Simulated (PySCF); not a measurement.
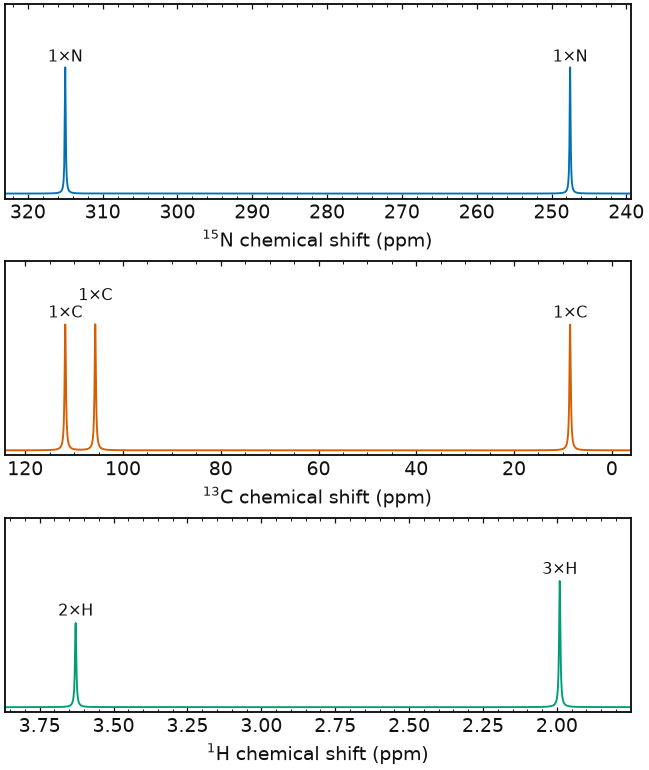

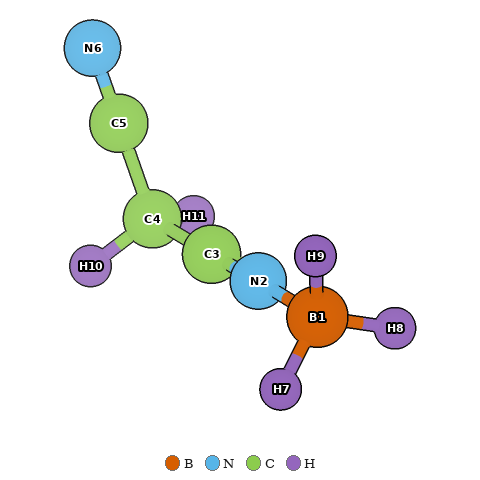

Spectrum and numbered structure of C₃H₅BN₂, SMILES [BH3-][N+]#CCC#N. GIAO shifts, PBE0/pcSseg-1 with PySCF, at a GFN2-xTB geometry (no frequency check), against NH₃ for ¹⁵N, TMS for ¹³C and TMS for ¹H computed at the same level (¹⁵N: a single molecule, while the usual scales start at liquid NH₃ or nitromethane; multiply bonded nitrogen can come out tens of ppm too deshielded). Gas phase, fully decoupled, line heights follow the number of nuclei, widths are arbitrary (no quadrupolar broadening); values of one conformer, averaged over methyl-type rotors and exact or near symmetry.

Assign the ¹⁵N signals to the numbered atoms.

Answer.
```tsv
δ (ppm)	nuclei	atoms
315.0	1	N6
247.5	1	N2
```

Assign the ¹³C signals to the numbered atoms.

Answer.
| δ (ppm) | nuclei | atoms |
| --- | --- | --- |
| 111.8 | 1 | C5 |
| 105.7 | 1 | C3 |
| 8.5 | 1 | C4 |

Which atoms give which ¹H line?

Answer.
```csv
δ (ppm),nuclei,atoms
3.63,2,"H10, H11"
1.99,3,"H7, H8, H9"
```

Caveats: the tight-binding geometry is rougher than a DFT one and adds to the error.

Time and hardware: the PBE0/pcSseg-1 NMR shielding run behind this (11 atoms in its input) took 14 s of wall time on one thread of Arm Neoverse N1, with a peak memory of 0.58 GiB. The host was shared with other jobs.
